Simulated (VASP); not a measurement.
TaBi2O5: geometry relaxation (part 1 of 4)

- system: TaBi2O5 (8 atoms in the cell)
- method: Kohn-Sham DFT of a periodic cell, PBE, VASP PAW PBE potentials, recommended, no spin polarisation (VASP 6.6.1)

The structure was built on a prototype by a generator; it need not be a known phase. The run did not end well.

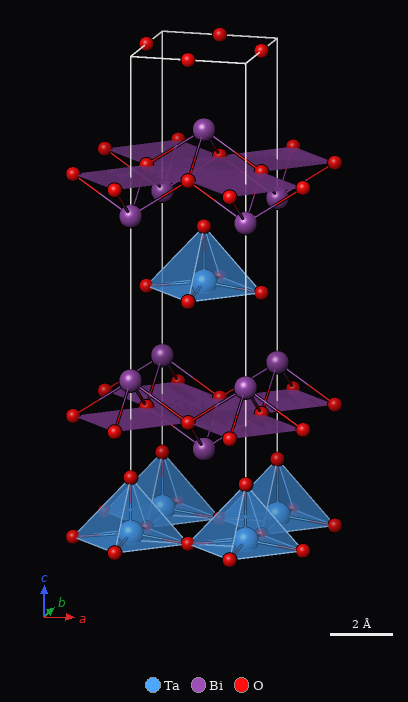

*The structure as given in the input (polyhedral view of the cell 2 times as large as that of the calculation, set on its symmetry axes, seen slightly off an axis; polyhedra are completed across the faces of the cell).*

INCAR
```
PREC = Normal
ENCUT = 520
EDIFF = 1E-4
ISMEAR = 0
SIGMA = 0.15
LREAL = F
LASPH = T
NELM = 60
ALGO = Fast
ISIF = 3
LWAVE = F
LCHARG = F
GGA = PE
IBRION = 2
NSW = 24
EDIFFG = -0.08
```

KPOINTS
```
Automatic mesh
0
Gamma
  5 5 5
```

POSCAR
```
TaBi2O5
1.0
   -1.9250000000      1.9250000000      8.0000000000
    1.9250000000     -1.9250000000      8.0000000000
    1.9250000000      1.9250000000     -8.0000000000
Ta Bi O
1 2 5
Direct
    0.0150000000      0.0150000000      0.0000000000
    0.3300000000      0.3300000000      0.0000000000
    0.6700000000      0.6700000000      0.0000000000
    0.1300000000      0.1300000000      0.0000000000
    0.0000000000      0.5000000000      0.5000000000
    0.5000000000      0.0000000000      0.5000000000
    0.2500000000      0.7500000000      0.5000000000
    0.7500000000      0.2500000000      0.5000000000
```

Run on 1 thread of Intel Xeon (Sapphire Rapids), 64 GiB of memory available, shared host.

Command:
```bash
cat potpaw_PBE.64/Ta_pv/POTCAR potpaw_PBE.64/Bi_d/POTCAR potpaw_PBE.64/O/POTCAR > POTCAR
mpirun -np 1 vasp_std > vasp.out
```

OSZICAR
```
N       E                     dE             d eps       ncg     rms          rms(c)
DAV:   1     0.926752034037E+03    0.92675E+03   -0.36674E+04  1512   0.199E+03
DAV:   2     0.750852735547E+02   -0.85167E+03   -0.82788E+03  1624   0.563E+02
DAV:   3    -0.615581941269E+02   -0.13664E+03   -0.13337E+03  1752   0.222E+02
DAV:   4    -0.696946293514E+02   -0.81364E+01   -0.80604E+01  1798   0.561E+01
DAV:   5    -0.700526792787E+02   -0.35805E+00   -0.35733E+00  2080   0.116E+01    0.392E+01
RMM:   6    -0.573485382555E+02    0.12704E+02   -0.56965E+01  1740   0.309E+01    0.156E+01
RMM:   7    -0.577375973073E+02   -0.38906E+00   -0.95532E+00  1946   0.135E+01    0.881E+00
RMM:   8    -0.577040044217E+02    0.33593E-01   -0.18292E+00  1847   0.610E+00    0.234E+00
RMM:   9    -0.576917147983E+02    0.12290E-01   -0.38638E-01  2148   0.319E+00    0.628E-01
RMM:  10    -0.576964053579E+02   -0.46906E-02   -0.13830E-01  2048   0.136E+00    0.321E-01
RMM:  11    -0.576963602483E+02    0.45110E-04   -0.15746E-02  1962   0.633E-01    0.155E-01
RMM:  12    -0.576967755059E+02   -0.41526E-03   -0.52572E-03  1944   0.335E-01    0.115E-01
RMM:  13    -0.576968456044E+02   -0.70098E-04   -0.17474E-03  1739   0.192E-01    0.643E-02
RMM:  14    -0.576968252665E+02    0.20338E-04   -0.37516E-04  1165   0.101E-01
   1 F= -.57696825E+02 E0= -.57675384E+02  d E =-.576968E+02
       N       E                     dE             d eps       ncg     rms          rms(c)
DAV:   1    -0.634517430697E+02   -0.57549E+01   -0.20338E+02  1990   0.146E+02    0.176E+01
RMM:   2    -0.584502403218E+02    0.50015E+01   -0.14996E+01  1527   0.292E+01    0.668E+00
RMM:   3    -0.576875530338E+02    0.76269E+00   -0.36573E+00  1881   0.155E+01    0.208E+00
RMM:   4    -0.576997930896E+02   -0.12240E-01   -0.12334E+00  2103   0.750E+00    0.693E-01
RMM:   5    -0.577223093127E+02   -0.22516E-01   -0.34156E-01  1857   0.338E+00    0.426E-01
RMM:   6    -0.577244323401E+02   -0.21230E-02   -0.44615E-02  2192   0.121E+00    0.298E-01
RMM:   7    -0.577254478154E+02   -0.10155E-02   -0.14632E-02  1930   0.679E-01    0.184E-01
RMM:   8    -0.577248162108E+02    0.63160E-03   -0.27866E-03  1780   0.343E-01    0.522E-02
RMM:   9    -0.577249475115E+02   -0.13130E-03   -0.20120E-03  1631   0.221E-01    0.578E-02
RMM:  10    -0.577248996078E+02    0.47904E-04   -0.36382E-04  1335   0.114E-01
   2 F= -.57724900E+02 E0= -.57698343E+02  d E =-.280743E-01
       N       E                     dE             d eps       ncg     rms          rms(c)
DAV:   1    -0.592673167566E+02   -0.15424E+01   -0.43693E+01  1982   0.591E+01    0.876E+00
RMM:   2    -0.580114244353E+02    0.12559E+01   -0.38721E+00  1522   0.135E+01    0.316E+00
RMM:   3    -0.578476767294E+02    0.16375E+00   -0.84866E-01  1917   0.674E+00    0.896E-01
RMM:   4    -0.578540728456E+02   -0.63961E-02   -0.26015E-01  2082   0.296E+00    0.297E-01
RMM:   5    -0.578601997308E+02   -0.61269E-02   -0.71033E-02  1852   0.164E+00    0.156E-01
RMM:   6    -0.578616803103E+02   -0.14806E-02   -0.15159E-02  2197   0.780E-01    0.133E-01
RMM:   7    -0.578622824360E+02   -0.60213E-03   -0.56043E-03  2107   0.402E-01    0.631E-02
RMM:   8    -0.578622771178E+02    0.53182E-05   -0.83430E-04  1491   0.175E-01
   3 F= -.57862277E+02 E0= -.57838026E+02  d E =-.165452E+00
       N       E                     dE             d eps       ncg     rms          rms(c)
DAV:   1    -0.579929877884E+02   -0.13071E+00   -0.53979E+01  1728   0.444E+01    0.299E+00
RMM:   2    -0.579392242522E+02    0.53764E-01   -0.11820E+00  1732   0.812E+00    0.135E+00
RMM:   3    -0.579373165071E+02    0.19077E-02   -0.33798E-01  1926   0.422E+00    0.587E-01
RMM:   4    -0.579407614901E+02   -0.34450E-02   -0.68936E-02  2077   0.171E+00    0.385E-01
RMM:   5    -0.579417343221E+02   -0.97283E-03   -0.14682E-02  2046   0.685E-01    0.188E-01
RMM:   6    -0.579418410227E+02   -0.10670E-03   -0.49158E-03  1876   0.372E-01    0.128E-01
RMM:   7    -0.579418177877E+02    0.23235E-04   -0.86005E-04  1627   0.164E-01
   4 F= -.57941818E+02 E0= -.57916238E+02  d E =-.795407E-01
       N       E                     dE             d eps       ncg     rms          rms(c)
DAV:   1    -0.579419223778E+02   -0.81355E-04   -0.16264E-01  1920   0.235E+00    0.195E-01
RMM:   2    -0.579418886681E+02    0.33710E-04   -0.54646E-03  1689   0.488E-01    0.876E-02
RMM:   3    -0.579418851351E+02    0.35330E-05   -0.13313E-03  1892   0.271E-01    0.392E-02
RMM:   4    -0.579419214068E+02   -0.36272E-04   -0.45490E-04  1051   0.122E-01
   5 F= -.57941921E+02 E0= -.57916389E+02  d E =-.796443E-01
       N       E                     dE             d eps       ncg     rms          rms(c)
DAV:   1    -0.580442945016E+02   -0.10241E+00   -0.16149E+01  1722   0.217E+01    0.156E+00
RMM:   2    -0.580169479237E+02    0.27347E-01   -0.27808E-01  1719   0.373E+00    0.778E-01
RMM:   3    -0.580098399669E+02    0.71080E-02   -0.11112E-01  1956   0.214E+00    0.252E-01
RMM:   4    -0.580097313501E+02    0.10862E-03   -0.16248E-02  1961   0.846E-01    0.121E-01
RMM:   5    -0.580099438041E+02   -0.21245E-03   -0.41281E-03  2120   0.372E-01    0.101E-01
RMM:   6    -0.580099739646E+02   -0.30161E-04   -0.59009E-04  1339   0.142E-01
   6 F= -.58009974E+02 E0= -.57985737E+02  d E =-.680526E-01
       N       E                     dE             d eps       ncg     rms          rms(c)
DAV:   1    -0.584168110230E+02   -0.40687E+00   -0.15896E+02  1776   0.731E+01    0.451E+00
RMM:   2    -0.581929218656E+02    0.22389E+00   -0.24980E+00  1709   0.122E+01    0.226E+00
RMM:   3    -0.581110158980E+02    0.81906E-01   -0.75045E-01  1857   0.607E+00    0.722E-01
RMM:   4    -0.581150125209E+02   -0.39966E-02   -0.18041E-01  2084   0.279E+00    0.428E-01
RMM:   5    -0.581161131584E+02   -0.11006E-02   -0.28124E-02  2208   0.959E-01    0.340E-01
RMM:   6    -0.581162277896E+02   -0.11463E-03   -0.47981E-03  2079   0.395E-01    0.130E-01
RMM:   7    -0.581162832068E+02   -0.55417E-04   -0.13565E-03  1859   0.203E-01    0.493E-02
RMM:   8    -0.581162941941E+02   -0.10987E-04   -0.50069E-04  1322   0.118E-01
   7 F= -.58116294E+02 E0= -.58094274E+02  d E =-.174373E+00
       N       E                     dE             d eps       ncg     rms          rms(c)
DAV:   1    -0.581204718568E+02   -0.41886E-02   -0.33185E+00  1840   0.993E+00    0.672E-01
RMM:   2    -0.581184032065E+02    0.20687E-02   -0.81708E-02  1717   0.197E+00    0.353E-01
RMM:   3    -0.581178153115E+02    0.58789E-03   -0.34236E-02  1955   0.117E+00    0.130E-01
RMM:   4    -0.581180429878E+02   -0.22768E-03   -0.59318E-03  2027   0.454E-01    0.815E-02
RMM:   5    -0.581180893844E+02   -0.46397E-04   -0.11509E-03  1539   0.200E-01    0.458E-02
RMM:   6    -0.581180913018E+02   -0.19175E-05   -0.15875E-04   879   0.868E-02
   8 F= -.58118091E+02 E0= -.58096212E+02  d E =-.176170E+00
       N       E                     dE             d eps       ncg     rms          rms(c)
DAV:   1    -0.582276650745E+02   -0.10958E+00   -0.13480E+01  1754   0.225E+01    0.177E+00
RMM:   2    -0.581785135149E+02    0.49152E-01   -0.24041E-01  1702   0.369E+00    0.915E-01
RMM:   3    -0.581613402480E+02    0.17173E-01   -0.79386E-02  1879   0.195E+00    0.323E-01
RMM:   4    -0.581611038116E+02    0.23644E-03   -0.23620E-02  2081   0.940E-01    0.200E-01
RMM:   5    -0.581613248503E+02   -0.22104E-03   -0.39664E-03  2157   0.379E-01    0.134E-01
RMM:   6    -0.581613405548E+02   -0.15704E-04   -0.63297E-04  1381   0.158E-01
   9 F= -.58161341E+02 E0= -.58139485E+02  d E =-.432493E-01
       N       E                     dE             d eps       ncg     rms          rms(c)
DAV:   1    -0.585612845307E+02   -0.39996E+00   -0.79269E+01  1776   0.553E+01    0.416E+00
RMM:   2    -0.582943434877E+02    0.26694E+00   -0.13531E+00  1693   0.900E+00    0.220E+00
RMM:   3    -0.581918726092E+02    0.10247E+00   -0.45992E-01  1840   0.476E+00    0.704E-01
RMM:   4    -0.581938970485E+02   -0.20244E-02   -0.13782E-01  2116   0.228E+00    0.493E-01
RMM:   5    -0.581951027481E+02   -0.12057E-02   -0.21683E-02  2181   0.897E-01    0.348E-01
RMM:   6    -0.581951284945E+02   -0.25746E-04   -0.34442E-03  1957   0.354E-01    0.861E-02
RMM:   7    -0.581951738552E+02   -0.45361E-04   -0.10717E-03  1737   0.186E-01    0.418E-02
RMM:   8    -0.581951867560E+02   -0.12901E-04   -0.23967E-04   974   0.961E-02
  10 F= -.58195187E+02 E0= -.58172879E+02  d E =-.770955E-01
       N       E                     dE             d eps       ncg     rms          rms(c)
DAV:   1    -0.582077452395E+02   -0.12571E-01   -0.27664E+00  1700   0.100E+01    0.800E-01
RMM:   2    -0.581997019071E+02    0.80433E-02   -0.60074E-02  1706   0.182E+00    0.417E-01
RMM:   3    -0.581966810103E+02    0.30209E-02   -0.19249E-02  1927   0.931E-01    0.152E-01
RMM:   4    -0.581965909517E+02    0.90059E-04   -0.48652E-03  2098   0.417E-01    0.884E-02
RMM:   5    -0.581966246278E+02   -0.33676E-04   -0.68005E-04  1386   0.162E-01
  11 F= -.58196625E+02 E0= -.58174097E+02  d E =-.785333E-01
       N       E                     dE             d eps       ncg     rms          rms(c)
DAV:   1    -0.582692474826E+02   -0.72657E-01   -0.38096E+00  1976   0.156E+01    0.196E+00
RMM:   2    -0.582118755478E+02    0.57372E-01   -0.16835E-01  1629   0.309E+00    0.798E-01
RMM:   3    -0.582038920241E+02    0.79835E-02   -0.64041E-02  1878   0.191E+00    0.173E-01
RMM:   4    -0.582046752753E+02   -0.78325E-03   -0.14948E-02  1960   0.783E-01    0.675E-02
RMM:   5    -0.582049466220E+02   -0.27135E-03   -0.30868E-03  1924   0.356E-01    0.409E-02
RMM:   6    -0.582049974635E+02   -0.50842E-04   -0.55571E-04  1291   0.155E-01
  12 F= -.58204997E+02 E0= -.58182877E+02  d E =-.837284E-02
       N       E                     dE             d eps       ncg     rms          rms(c)
DAV:   1    -0.582054936356E+02   -0.54701E-03   -0.24737E-02  2192   0.127E+00    0.156E-01
RMM:   2    -0.582051305234E+02    0.36311E-03   -0.10915E-03  1607   0.246E-01    0.622E-02
RMM:   3    -0.582050861287E+02    0.44395E-04   -0.43870E-04  1371   0.150E-01
  13 F= -.58205086E+02 E0= -.58183006E+02  d E =-.846150E-02
       N       E                     dE             d eps       ncg     rms          rms(c)
DAV:   1    -0.582020938432E+02    0.30367E-02   -0.36241E+00  1512   0.106E+01    0.527E-01
RMM:   2    -0.582095773459E+02   -0.74835E-02   -0.13395E-01  1736   0.261E+00    0.289E-01
RMM:   3    -0.582110569608E+02   -0.14796E-02   -0.39886E-02  1932   0.146E+00    0.147E-01
RMM:   4    -0.582122169830E+02   -0.11600E-02   -0.13196E-02  2097   0.680E-01    0.108E-01
RMM:   5    -0.582123330696E+02   -0.11609E-03   -0.16851E-03  1708   0.248E-01    0.499E-02
RMM:   6    -0.582123511773E+02   -0.18108E-04   -0.27114E-04  1062   0.105E-01
  14 F= -.58212351E+02 E0= -.58190890E+02  d E =-.726505E-02
       N       E                     dE             d eps       ncg     rms          rms(c)
DAV:   1    -0.582124236079E+02   -0.90538E-04   -0.11078E-01  1780   0.187E+00    0.882E-02
RMM:   2    -0.582126652781E+02   -0.24167E-03   -0.41250E-03  1734   0.448E-01    0.474E-02
RMM:   3    -0.582127169604E+02   -0.51682E-04   -0.12148E-03  1743   0.249E-01    0.255E-02
RMM:   4    -0.582127462765E+02   -0.29316E-04   -0.34303E-04   994   0.116E-01
  15 F= -.58212746E+02 E0= -.58191419E+02  d E =-.766015E-02
       N       E                     dE             d eps       ncg     rms          rms(c)
DAV:   1    -0.582174730661E+02   -0.47561E-02   -0.16705E+00  1516   0.704E+00    0.379E-01
RMM:   2    -0.582184524495E+02   -0.97938E-03   -0.41434E-02  1697   0.156E+00    0.204E-01
RMM:   3    -0.582186500487E+02   -0.19760E-03   -0.16038E-02  1992   0.823E-01    0.844E-02
RMM:   4    -0.582186768323E+02   -0.26784E-04   -0.19439E-03  1945   0.292E-01    0.436E-02
RMM:   5    -0.582186945879E+02   -0.17756E-04   -0.41815E-04  1309   0.142E-01
  16 F= -.58218695E+02 E0= -.58197187E+02  d E =-.594831E-02
       N       E                     dE             d eps       ncg     rms          rms(c)
DAV:   1    -0.582192610626E+02   -0.58423E-03   -0.14957E+01  1512   0.210E+01    0.115E+00
RMM:   2    -0.582270713128E+02   -0.78103E-02   -0.36658E-01  1695   0.475E+00    0.611E-01
RMM:   3    -0.582282215776E+02   -0.11503E-02   -0.13307E-01  1997   0.238E+00    0.258E-01
RMM:   4    -0.582283077184E+02   -0.86141E-04   -0.17880E-02  2137   0.879E-01    0.121E-01
RMM:   5    -0.582284578692E+02   -0.15015E-03   -0.32062E-03  1988   0.352E-01    0.561E-02
RMM:   6    -0.582285107707E+02   -0.52901E-04   -0.62164E-04  1298   0.152E-01
  17 F= -.58228511E+02 E0= -.58206533E+02  d E =-.157645E-01
       N       E                     dE             d eps       ncg     rms          rms(c)
DAV:   1    -0.582539517790E+02   -0.25494E-01   -0.37631E+00  1752   0.121E+01    0.101E+00
RMM:   2    -0.582389267277E+02    0.15025E-01   -0.10417E-01  1699   0.234E+00    0.431E-01
RMM:   3    -0.582362295302E+02    0.26972E-02   -0.31163E-02  1937   0.126E+00    0.165E-01
RMM:   4    -0.582361239198E+02    0.10561E-03   -0.66721E-03  2038   0.563E-01    0.805E-02
RMM:   5    -0.582361971692E+02   -0.73249E-04   -0.15252E-03  1817   0.244E-01    0.433E-02
RMM:   6    -0.582362148060E+02   -0.17637E-04   -0.26542E-04  1033   0.105E-01
  18 F= -.58236215E+02 E0= -.58213954E+02  d E =-.770404E-02
       N       E                     dE             d eps       ncg     rms          rms(c)
DAV:   1    -0.583165907711E+02   -0.80394E-01   -0.15634E+01  1728   0.245E+01    0.210E+00
RMM:   2    -0.582540519723E+02    0.62539E-01   -0.46354E-01  1700   0.488E+00    0.894E-01
RMM:   3    -0.582434332935E+02    0.10619E-01   -0.13807E-01  1960   0.261E+00    0.347E-01
RMM:   4    -0.582428304819E+02    0.60281E-03   -0.28143E-02  2031   0.116E+00    0.165E-01
RMM:   5    -0.582431391639E+02   -0.30868E-03   -0.64314E-03  2140   0.498E-01    0.909E-02
RMM:   6    -0.582432256582E+02   -0.86494E-04   -0.11859E-03  1627   0.198E-01    0.385E-02
RMM:   7    -0.582432361184E+02   -0.10460E-04   -0.25962E-04  1023   0.105E-01
  19 F= -.58243236E+02 E0= -.58220636E+02  d E =-.147253E-01
       N       E                     dE             d eps       ncg     rms          rms(c)
DAV:   1    -0.582439267552E+02   -0.70110E-03   -0.24390E+00  1512   0.894E+00    0.500E-01
RMM:   2    -0.582473290676E+02   -0.34023E-02   -0.80924E-02  1724   0.213E+00    0.278E-01
RMM:   3    -0.582480993753E+02   -0.77031E-03   -0.23803E-02  2048   0.101E+00    0.142E-01
RMM:   4    -0.582481581321E+02   -0.58757E-04   -0.32543E-03  1999   0.380E-01    0.641E-02
RMM:   5    -0.582481825769E+02   -0.24445E-04   -0.59084E-04  1407   0.156E-01
  20 F= -.58248183E+02 E0= -.58225497E+02  d E =-.494646E-02
       N       E                     dE             d eps       ncg     rms          rms(c)
DAV:   1    -0.582487510108E+02   -0.59288E-03   -0.38437E-01  1700   0.355E+00    0.195E-01
RMM:   2    -0.582492928285E+02   -0.54182E-03   -0.12641E-02  1713   0.834E-01    0.110E-01
RMM:   3    -0.582493983495E+02   -0.10552E-03   -0.37408E-03  2014   0.403E-01    0.534E-02
RMM:   4    -0.582494152748E+02   -0.16925E-04   -0.50534E-04  1380   0.152E-01
  21 F= -.58249415E+02 E0= -.58226692E+02  d E =-.617916E-02
       N       E                     dE             d eps       ncg     rms          rms(c)
DAV:   1    -0.582479923415E+02    0.14060E-02   -0.15230E+00  1520   0.708E+00    0.394E-01
RMM:   2    -0.582501135666E+02   -0.21212E-02   -0.50381E-02  1727   0.167E+00    0.220E-01
RMM:   3    -0.582505866041E+02   -0.47304E-03   -0.14902E-02  2033   0.790E-01    0.112E-01
RMM:   4    -0.582506190194E+02   -0.32415E-04   -0.19181E-03  1931   0.289E-01    0.491E-02
RMM:   5    -0.582506344417E+02   -0.15422E-04   -0.35673E-04  1153   0.125E-01
  22 F= -.58250634E+02 E0= -.58227807E+02  d E =-.739832E-02
       N       E                     dE             d eps       ncg     rms          rms(c)
DAV:   1    -0.582547446354E+02   -0.41256E-02   -0.95240E-01  1760   0.607E+00    0.418E-01
RMM:   2    -0.582540288700E+02    0.71577E-03   -0.21329E-02  1700   0.104E+00    0.204E-01
RMM:   3    -0.582535027901E+02    0.52608E-03   -0.48725E-03  1844   0.548E-01    0.571E-02
RMM:   4    -0.582535525392E+02   -0.49749E-04   -0.13378E-03  1887   0.250E-01    0.248E-02
RMM:   5    -0.582535625676E+02   -0.10028E-04   -0.24039E-04   995   0.113E-01
  23 F= -.58253563E+02 E0= -.58230635E+02  d E =-.292813E-02
       N       E                     dE             d eps       ncg     rms          rms(c)
DAV:   1    -0.582622417806E+02   -0.86892E-02   -0.52526E+00  1776   0.143E+01    0.968E-01
RMM:   2    -0.582582848074E+02    0.39570E-02   -0.11575E-01  1709   0.244E+00    0.474E-01
RMM:   3    -0.582553376187E+02    0.29472E-02   -0.25894E-02  1840   0.128E+00    0.131E-01
RMM:   4    -0.582556315400E+02   -0.29392E-03   -0.71771E-03  1998   0.586E-01    0.584E-02
RMM:   5    -0.582557195639E+02   -0.88024E-04   -0.14274E-03  1804   0.254E-01    0.337E-02
RMM:   6    -0.582557320669E+02   -0.12503E-04   -0.26055E-04  1009   0.113E-01
  24 F= -.58255732E+02 E0= -.58232437E+02  d E =-.509763E-02
```

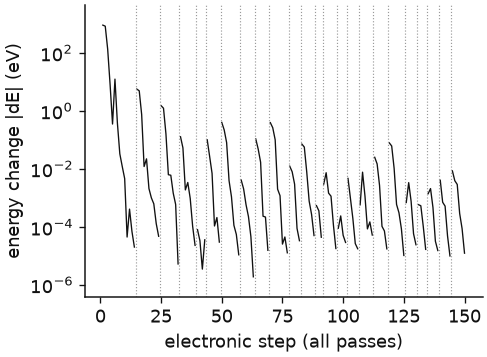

*Convergence of the self-consistent field: energy change |dE| against the electronic step. Each stretch between dotted lines is the SCF of one geometry step of a relaxation.*

The 24 ionic steps take 3 to 14 electronic steps each. The density is held fixed in the first few steps, and dE rises again when its update begins.

The PBE cell relaxation behind this (8 atoms in its input) lasted 21 min of wall time on one MPI rank of Intel Xeon Platinum 8488C (Sapphire Rapids). The machine was shared, so the time is rough.
